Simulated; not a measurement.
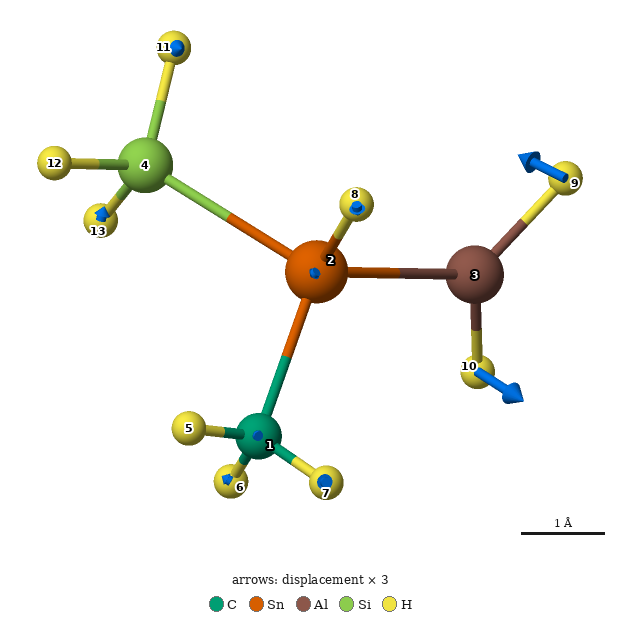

A relaxation of CH9AlSiSn. The starting structure is drawn; blue arrows show the displacements, magnified 3 times. The two geometries are superimposed by the best rigid fit.

A ball-and-stick model, seen from a free direction.

The start comes from PBE-D4/def2-SVP.

These are results of an electronic-structure code, RKS PBE0-D4/def2-TZVP, not measurements. Settings: force threshold 0.005 eV/Å; at most 150 steps.

Describe the change and its energy.

Answer. The energy falls by 0.040 eV in 15 geometry steps. The largest force component goes from 0.49 to 0.001 eV/Å. The atom that moves furthest after the best rigid fit is H10 (0.29 Å). Largest moves by element: H 0.29 Å, Sn 0.04 Å, C 0.03 Å, Si 0.02 Å, Al 0.02 Å. Among the contacts that change: C1–Sn2 2.190 → 2.157 Å, Sn2–Si4 2.599 → 2.573 Å, Sn2–H8 1.740 → 1.719 Å, Si4–H11 1.507 → 1.488 Å.

A run of the PBE0-D4/def2-TZVP relaxation behind this (13 atoms in its input) took 50 s (wall time) on 4 threads of Intel Xeon Platinum 8488C. The host was shared, and the program was a development build.
